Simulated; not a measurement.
# F on W(100): the work function

The potential energy of an electron, averaged over planes parallel to the surface, for a clean slab of W(100) and one with F on its upper face (PBE). Zero is each slab's Fermi level.

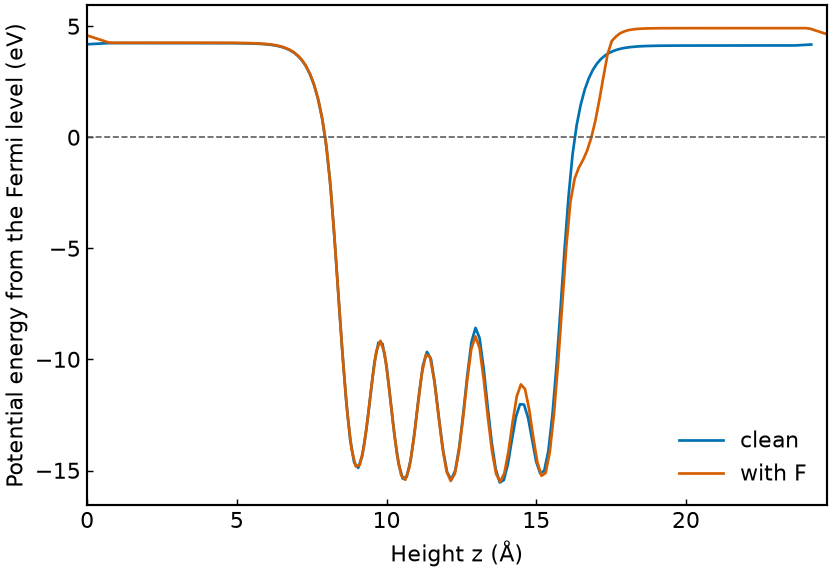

There is one F atom to 20.0 Å² of surface. F raises the work function of the covered face from 4.14 to 4.92 eV; the bare lower face of the same slab stays at 4.26 eV. A rise means that the layer carries a dipole with its negative end outwards, of 0.09 e Å for each adsorbate. The slopes at the cell's edges are the counter-step of the dipole correction.

Unless a measurement is named, the values are calculated.

Measured cost of the runs behind these results (PBE, cutoff 420 eV), all on 4 threads of Arm Neoverse V1, shared host:

| run | formula | atoms | k-mesh | wall time |
| --- | --- | --- | --- | --- |
| relaxation of atoms | W | 5 | 12×12×1 | 33 s |
| relaxation of atoms and DOS | W10F | 22 | 6×6×1 | 8.1 min |
